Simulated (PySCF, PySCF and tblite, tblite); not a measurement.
# fluorodimethoxyborane (C2H6BFO2): a path driven as rotation about a bond, and NMR exchange, part 2 of 2

PySCF and tblite. Atoms count from 0.

## 8. Shieldings, end: PBE0/pcSseg-1

Job settings and geometry (Å):

```
{"job": {"kind": "nmr", "xc": "PBE0", "basis": "pcSseg-1", "pop": false}, "charge": 0, "multiplicity": 1}
C     -1.972017    -0.293810    -0.628880
O     -0.603679    -0.137596    -0.307016
B     -0.153026     0.176491     0.920861
F     -1.011435     0.361186     1.938837
O      1.141186     0.325720     1.221896
C      2.182930     0.172106     0.278747
H     -2.223080     0.425998    -1.410041
H     -2.120482    -1.307111    -1.006428
H     -2.608811    -0.128888     0.240857
H      2.864807    -0.595962     0.647863
H      2.715733     1.121484     0.198990
H      1.792919    -0.115868    -0.697775
```

Log:

```text
coarse grid: 10240 points
cycle   1  E = -354.5195189720  dE =  7.349e-01  |g| = 8.199e-01  |ddm| = 2.812e+00
cycle   2  E = -354.4317875170  dE =  8.773e-02  |g| = 1.107e+00  |ddm| = 1.017e+00
cycle   3  E = -354.6314685004  dE = -1.997e-01  |g| = 6.371e-02  |ddm| = 6.026e-01
cycle   4  E = -354.6319453865  dE = -4.769e-04  |g| = 3.970e-02  |ddm| = 4.510e-02
cycle   5  E = -354.6321738123  dE = -2.284e-04  |g| = 6.483e-03  |ddm| = 1.968e-02
cycle   6  E = -354.6321800369  dE = -6.225e-06  |g| = 1.809e-03  |ddm| = 4.288e-03
final grid: 99880 points
cycle   7  E = -354.6910134705  dE = -3.342e-05  |g| = 1.149e-02  |ddm| = 1.695e-02
cycle   8  E = -354.6909897375  dE =  2.373e-05  |g| = 1.664e-02  |ddm| = 1.276e-02
cycle   9  E = -354.6910355534  dE = -4.582e-05  |g| = 9.301e-04  |ddm| = 7.896e-03
cycle  10  E = -354.6910357334  dE = -1.800e-07  |g| = 1.740e-04  |ddm| = 6.628e-04
cycle  11  E = -354.6910357381  dE = -4.705e-09  |g| = 7.605e-05  |ddm| = 1.330e-04
cycle  12  E = -354.6910357390  dE = -8.712e-10  |g| = 1.919e-05  |ddm| = 4.775e-05
converged SCF energy = -354.6910357390

GIAO shielding tensors (ppm)
atom      isotropic    diamagn.    paramagn.     s11        s22        s33       span
  0 C      132.237     242.209    -109.972    102.192    110.048    184.471     82.279
  1 O      275.184     397.608    -122.425    165.674    311.940    347.938    182.264
  2 B       85.827     198.889    -113.062     72.693     80.283    104.504     31.811
  3 F      317.281     470.360    -153.079    200.055    349.145    402.642    202.587
  4 O      270.675     392.846    -122.171    154.414    320.440    337.172    182.758
  5 C      132.805     245.442    -112.638    103.856    110.518    184.039     80.183
  6 H       27.876      28.211      -0.335     23.579     25.786     34.262     10.684
  7 H       27.878      28.153      -0.276     23.585     25.786     34.262     10.677
  8 H       27.366      28.447      -1.081     23.142     26.619     32.337      9.195
  9 H       27.938      28.504      -0.566     23.813     25.775     34.226     10.413
 10 H       27.939      28.643      -0.704     23.842     25.738     34.237     10.395
 11 H       27.467      31.080      -3.613     22.850     27.536     32.016      9.165
```

It took 14 s on 1 thread of Arm Neoverse N1, shared host; peak memory 0.63 GiB.

In short: HOMO -8.43 eV, LUMO 1.66 eV; dipole 2.34 D.

## 9. Kinetics and line shapes

Job settings and geometry (Å):

```
{"job": {"smiles": "COB(F)OC", "charge": 0, "mult": 1, "motion": "rotation", "what": "boronate", "atoms": [2, 4], "drives": [{"terms": [["t", [1, 2, 4, 5], 0.5], ["t", [3, 2, 4, 5], 0.5]], "by": 180, "n": 12}], "study": "path", "level": {"kind": "nmr", "xc": "PBE0", "basis": "pcSseg-1"}, "fields": [270, 300, 600], "first": 2, "seed": 794, "kind": "path"}, "charge": 0, "multiplicity": 1}
C     -2.358095    -0.153702    -0.441736
O     -1.025593     0.219808    -0.734343
B      0.004279     0.015605     0.092383
F     -0.192135    -0.572663     1.299914
O      1.228653     0.399697    -0.280240
C      2.385163     0.233065     0.516817
H     -2.993628     0.719566    -0.596894
H     -2.655470    -0.945791    -1.131981
H     -2.462731    -0.507727     0.585127
H      2.154395    -0.246274     1.469534
H      2.819669     1.217874     0.698006
H      3.096690    -0.380144    -0.039165
```

Log:

```text
stationary points (kcal/mol above the start)
  n  kind          group   xTB      DFT    lowest mode
  0  minimum      C2       0.00     0.00      57.7
  1  saddle       C1       8.42     7.60    -173.0
  2  minimum      Cs      -0.75    -1.40      35.1

GFN2-xTB energies: T/K, barrier G, reaction G (kcal/mol), k forward, k back (1/s)
 150.00     8.09    -0.76       10.3      0.816
 200.00     8.16    -0.78   1.02e+04   1.44e+03
 250.00     8.24    -0.80   6.54e+05   1.31e+05
 298.15     8.32    -0.82   9.83e+06   2.47e+06
 350.00     8.42    -0.84   8.01e+07    2.4e+07
 400.00     8.53    -0.86   3.65e+08   1.24e+08
 500.00     8.75    -0.90   3.12e+09   1.26e+09

PBE0/pcSseg-1 + D3(BJ) energies: T/K, barrier G, reaction G (kcal/mol), k forward, k back (1/s)
 150.00     7.27    -1.40        162       1.48
 200.00     7.34    -1.42   7.99e+04   2.25e+03
 250.00     7.42    -1.44   3.41e+06   1.88e+05
 298.15     7.50    -1.46   3.92e+07   3.34e+06
 350.00     7.60    -1.48    2.6e+08    3.1e+07
 400.00     7.71    -1.50   1.03e+09   1.55e+08
 500.00     7.93    -1.54   7.12e+09   1.51e+09
```

Barriers by level (kcal/mol; entropies in cal/(mol K)). Zero-point and thermal terms come from xTB in every row. ΔG‡ leaves symmetry out; the rate counts equivalent paths (a factor of 2); effective ΔG‡, where given, is the barrier that would give that rate by Eyring's equation alone:

| level | ΔE‡ | with zero-point | ΔH‡ | ΔS‡ | ΔG‡ (298 K) | ΔE of reaction | k at 298 K (1/s) | effective ΔG‡ |
| --- | --- | --- | --- | --- | --- | --- | --- | --- |
| GFN2-xTB | 8.42 | 7.96 | 7.52 | -2.7 | 8.32 | -0.75 | 9.8e+06 | 7.91 |
| PBE0/pcSseg-1 + D3(BJ) | 7.60 | 7.14 | 6.70 | -2.7 | 7.50 | -1.40 | 3.9e+07 | 7.09 |

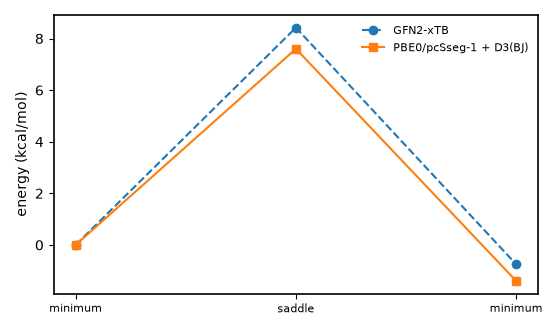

The xTB stationary points, at both levels.

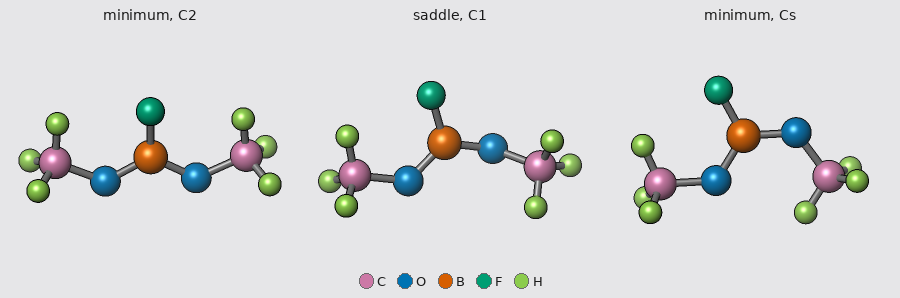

The stationary points in order.

Sites that the driver pairs across this motion, and where their lines would merge (no couplings; faster rotations or exchange between molecules can average them sooner):

| nucleus | sites: shielding (ppm) | proton frequency (MHz) | spread (Hz) | coalescence (K) | lines at 298 K |
| --- | --- | --- | --- | --- | --- |
| ¹⁹F | F3: 324.4; F3 (end): 317.3 | 600 | 4024 | not given | – |
| ¹⁷O | O1, O4: 271.6; O1 (end): 275.2; O4 (end): 270.7 | 600 | 367 | not given | – |
| ¹¹B | B2: 86.3; B2 (end): 85.8 | 600 | 98 | not given | – |
| ¹³C | C0, C5: 132.4; C0 (end): 132.2; C5 (end): 132.8 | 600 | 86 | not given | – |
| ¹H | H6, H7, H8 and 3 more: 27.74; H6, H7, H8 (end): 27.71; H9, H10, H11 (end): 27.78 | 600 | 45 | not given | – |

A dash: the driver gave no coalescence for this row (it judged the minor form too scarce).

Rows that set an atom against itself at the end compare its shielding in the two forms.

Lines of quadrupolar nuclei are broad, so their coalescence could hardly be seen.

## 10. Shieldings, start: PBE0/pcSseg-1

Job settings and geometry (Å):

```
{"job": {"kind": "nmr", "xc": "PBE0", "basis": "pcSseg-1", "scf": {"max_cycle": 2}, "pop": false}, "charge": 0, "multiplicity": 1}
C     -2.358095    -0.153702    -0.441736
O     -1.025593     0.219808    -0.734343
B      0.004279     0.015605     0.092383
F     -0.192135    -0.572663     1.299914
O      1.228653     0.399697    -0.280240
C      2.385163     0.233065     0.516817
H     -2.993628     0.719566    -0.596894
H     -2.655470    -0.945791    -1.131981
H     -2.462731    -0.507727     0.585127
H      2.154395    -0.246274     1.469534
H      2.819669     1.217874     0.698006
H      3.096690    -0.380144    -0.039165
```

Log:

```text
final grid: 99880 points
cycle   1  E = -354.5706808209  dE =  7.357e-01  |g| = 8.406e-01  |ddm| = 2.815e+00
cycle   2  E = -354.4695247593  dE =  1.012e-01  |g| = 1.150e+00  |ddm| = 1.074e+00
SCF not converged, last energy = -354.4695247593
```

Run time: 3.1 s. Hardware: 1 thread of Arm Neoverse N1, shared host; peak memory 0.56 GiB.

Why it failed: The cap of 2 cycles ended the SCF at a gradient of 1.1e+00. Cure: raise the cap. Numbers from the part that failed are no properties of the molecule.

## 11. Single-point energy, saddle of leg 1: PBE0/pcSseg-1

Job settings and geometry (Å):

```
{"job": {"kind": "sp", "xc": "PBE0", "basis": "pcSseg-1", "scf": {"max_cycle": 2}, "pop": false}, "charge": 0, "multiplicity": 1}
C     -2.219854    -0.270017    -0.687746
O     -0.864768     0.136856    -0.657863
B     -0.123540     0.247012     0.444440
F     -0.661668    -0.097988     1.639245
O      1.105198     0.795424     0.425366
C      2.365324     0.184421     0.271467
H     -2.815980     0.557282    -1.076385
H     -2.301267    -1.124707    -1.361409
H     -2.577004    -0.546000     0.305433
H      2.552521    -0.531622     1.077810
H      3.109535     0.979736     0.311450
H      2.431504    -0.330397    -0.691808
```

Log:

```text
final grid: 99880 points
cycle   1  E = -354.5550090404  dE =  7.352e-01  |g| = 8.530e-01  |ddm| = 2.814e+00
cycle   2  E = -354.4529797182  dE =  1.020e-01  |g| = 1.164e+00  |ddm| = 1.100e+00
SCF not converged, last energy = -354.4529797182
```

Wall time 3.1 s (1 thread of Arm Neoverse N1, shared host); peak memory 0.57 GiB.

Why it failed: The cap of 2 cycles ended the SCF at a gradient of 1.2e+00. Cure: raise the cap. Numbers from the part that failed are no properties of the molecule.

## 12. Shieldings, end: PBE0/pcSseg-1

Job settings and geometry (Å):

```
{"job": {"kind": "nmr", "xc": "PBE0", "basis": "pcSseg-1", "scf": {"max_cycle": 2}, "pop": false}, "charge": 0, "multiplicity": 1}
C     -1.972017    -0.293810    -0.628880
O     -0.603679    -0.137596    -0.307016
B     -0.153026     0.176491     0.920861
F     -1.011435     0.361186     1.938837
O      1.141186     0.325720     1.221896
C      2.182930     0.172106     0.278747
H     -2.223080     0.425998    -1.410041
H     -2.120482    -1.307111    -1.006428
H     -2.608811    -0.128888     0.240857
H      2.864807    -0.595962     0.647863
H      2.715733     1.121484     0.198990
H      1.792919    -0.115868    -0.697775
```

Log:

```text
final grid: 99880 points
cycle   1  E = -354.5760606878  dE =  7.364e-01  |g| = 8.294e-01  |ddm| = 2.809e+00
cycle   2  E = -354.4847301053  dE =  9.133e-02  |g| = 1.122e+00  |ddm| = 1.028e+00
SCF not converged, last energy = -354.4847301053
```

Run time: 3.2 s. Hardware: 1 thread of Arm Neoverse N1, shared host; peak memory 0.56 GiB.

Why it failed: The cap of 2 cycles ended the SCF at a gradient of 1.1e+00. Cure: raise the cap. Numbers from the part that failed are no properties of the molecule.

## 13. Second level: PBE0/pcSseg-1 + D3(BJ)

Job settings and geometry (Å):

```
{"job": {"smiles": "COB(F)OC", "charge": 0, "mult": 1, "motion": "rotation", "what": "boronate", "atoms": [2, 4], "drives": [{"terms": [["t", [1, 2, 4, 5], 0.5], ["t", [3, 2, 4, 5], 0.5]], "by": 180, "n": 12}], "study": "path", "level": {"kind": "nmr", "xc": "PBE0", "basis": "pcSseg-1", "bad": "too few SCF cycles", "scf": {"max_cycle": 2}}, "fields": [270, 300, 600], "first": 2, "seed": 794, "kind": "pathvar"}, "charge": 0, "multiplicity": 1}
C     -2.358095    -0.153702    -0.441736
O     -1.025593     0.219808    -0.734343
B      0.004279     0.015605     0.092383
F     -0.192135    -0.572663     1.299914
O      1.228653     0.399697    -0.280240
C      2.385163     0.233065     0.516817
H     -2.993628     0.719566    -0.596894
H     -2.655470    -0.945791    -1.131981
H     -2.462731    -0.507727     0.585127
H      2.154395    -0.246274     1.469534
H      2.819669     1.217874     0.698006
H      3.096690    -0.380144    -0.039165
```

Log:

```text
stationary points (kcal/mol above the start)
  n  kind          group   xTB      DFT    lowest mode
  0  minimum      C2       0.00     0.00      57.7
  1  saddle       C1       8.42    10.40    -173.0
  2  minimum      Cs      -0.75    -9.63      35.1

GFN2-xTB energies: T/K, barrier G, reaction G (kcal/mol), k forward, k back (1/s)
 150.00     8.09    -0.76       10.3      0.816
 200.00     8.16    -0.78   1.02e+04   1.44e+03
 250.00     8.24    -0.80   6.54e+05   1.31e+05
 298.15     8.32    -0.82   9.83e+06   2.47e+06
 350.00     8.42    -0.84   8.01e+07    2.4e+07
 400.00     8.53    -0.86   3.65e+08   1.24e+08
 500.00     8.75    -0.90   3.12e+09   1.26e+09

PBE0/pcSseg-1 + D3(BJ) energies: T/K, barrier G, reaction G (kcal/mol), k forward, k back (1/s)
 150.00    10.07    -9.64     0.0134   1.22e-16
 200.00    10.14    -9.66       69.6   1.94e-09
 250.00    10.22    -9.68   1.21e+04   4.19e-05
 298.15    10.31    -9.70   3.47e+05      0.027
 350.00    10.41    -9.72   4.64e+06       3.95
 400.00    10.51    -9.74   3.02e+07        144
 500.00    10.73    -9.78   4.25e+08   2.26e+04
```

This level is unsound on purpose: too few SCF cycles. Its values are not to be used.

The study is incomplete (a stage failed or time ran out), so no barrier is given.

## 14. Results

The summary covers parts 1 to 2.

```
                               quantity                             value
       barrier (PBE0/pcSseg-1 + D3(BJ))  ΔE‡ 7.6, ΔG‡(298 K) 7.5 kcal/mol
                     barrier (GFN2-xTB)                  ΔE‡ 8.4 kcal/mol
                          rate at 298 K                       3.9e+07 s⁻¹
                        end of the path      -1.4 kcal/mol from the start
stages that failed or stayed incomplete                                 4
```

What this shows: DFT puts the top 7.6 kcal/mol above the start (xTB: 8.4); the rate from the DFT barrier is 3.9e+07 s⁻¹ at 298 K. An error of 1.4 kcal/mol changes that rate tenfold.
